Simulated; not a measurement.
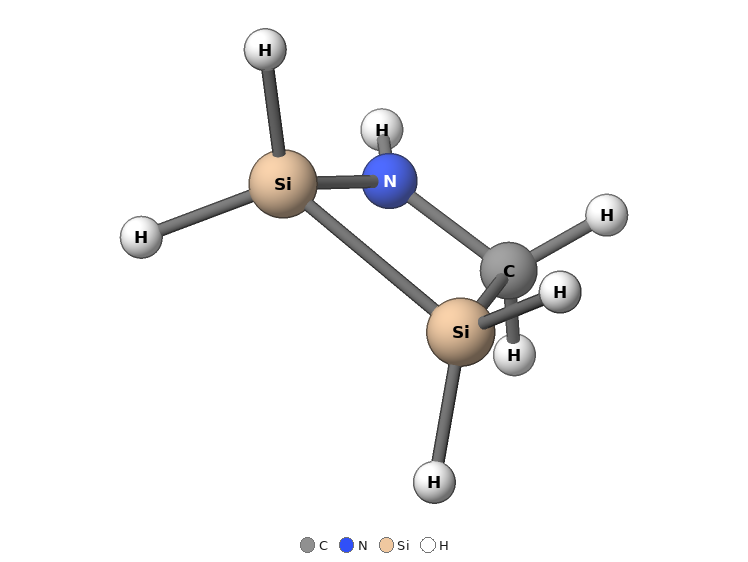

Starting geometry of the run.

The calculation was set up as follows.

```yaml
crystal:
  periodic: [false, false, false]
  atoms:
    - {symbol: C, position_ang: [-0.672681, 1.010409, -0.052580]}
    - {symbol: N, position_ang: [0.489798, 0.650496, -0.869767]}
    - {symbol: Si, position_ang: [1.103241, -0.896422, -0.404634]}
    - {symbol: Si, position_ang: [-0.705071, -0.578218, 1.024346]}
    - {symbol: H, position_ang: [-0.517168, 1.922099, 0.536583]}
    - {symbol: H, position_ang: [-1.587265, 1.143828, -0.642757]}
    - {symbol: H, position_ang: [0.796970, 1.298557, -1.576730]}
    - {symbol: H, position_ang: [1.062885, -1.951633, -1.460860]}
    - {symbol: H, position_ang: [2.500311, -0.905130, 0.123435]}
    - {symbol: H, position_ang: [-0.473845, -0.345854, 2.475563]}
    - {symbol: H, position_ang: [-1.931774, -1.405332, 0.868101]}
basis:
  gaussian: {orbitals: def2-SVP}
hamiltonian: {xc: {name: PBE}, dispersion: d3bj}
md: {timestep: 2 fs, n_steps: 20, ensemble: nvt_nose_hoover, temperature: 1500, initial_velocities: maxwell_boltzmann, seed: 741}
```

It was started with:

```sh
dft run in.yaml --threads 2 --pin off --events-out ev --progress --plain --max-ram 4352MiB
```

Output (its end):

```
mean field -18376.32343984 eV, -675.3174304947 hartree, gradient 3.0e-5 eV, S^2 0.000000; 1 other end points of the search recorded, 0 dependent functions left out
the calculation of the forces begins
reference -18376.32347812 eV, -675.3174319015 hartree; 24, 24 occupied and 75, 75 virtual orbitals, 1128 factors
md step    20: t =    40.00 fs  T =   819.0 K  F+E_penalty+E_count = -18376.57831424 eV  E_kin = 0.952814 eV  conserved = -18375.69501860 eV  (29 SCF iters, 5 dispersion substeps)
Total energy: -18376.57835253 eV, -675.3267983631 hartree
Atom 0 at    -0.617868     1.050176    -0.033098 Å, force     0.450083    -0.458671     2.174314 eV/Å
Atom 1 at     0.427606     0.626346    -0.938222 Å, force     1.018772     1.824337    -2.606018 eV/Å
Atom 2 at     1.136822    -0.862087    -0.427081 Å, force     0.260239    -3.078174     1.063409 eV/Å
Atom 3 at    -0.713445    -0.613219     1.056241 Å, force    -0.977779     0.853194    -0.608747 eV/Å
Atom 4 at    -0.362437     1.846853     0.733694 Å, force     0.129853    -0.087776    -0.771154 eV/Å
Atom 5 at    -1.616736     1.250875    -0.402459 Å, force    -0.578647     0.321034    -0.914458 eV/Å
Atom 6 at     0.735361     1.275404    -1.764848 Å, force    -0.638376    -1.336567     1.771828 eV/Å
Atom 7 at     1.137743    -2.293910    -1.342999 Å, force    -0.044173     1.956033     0.670087 eV/Å
Atom 8 at     2.424995    -1.100299     0.467145 Å, force    -0.443986     0.696266    -0.901071 eV/Å
Atom 9 at    -0.917916    -0.100625     2.485918 Å, force     0.371611    -0.559554    -0.165709 eV/Å
Atom 10 at    -2.042143    -1.241481     0.602728 Å, force     0.452402    -0.130121     0.287519 eV/Å
Dipole moment:     0.100548     0.245596    -0.180294 e Å
```

Self-consistency was reached.

The calculation behind this (11 atoms in its input) took 31 s of wall time on 2 threads of Arm Neoverse V2. The host was shared, so the time is rough. The program was a development build.
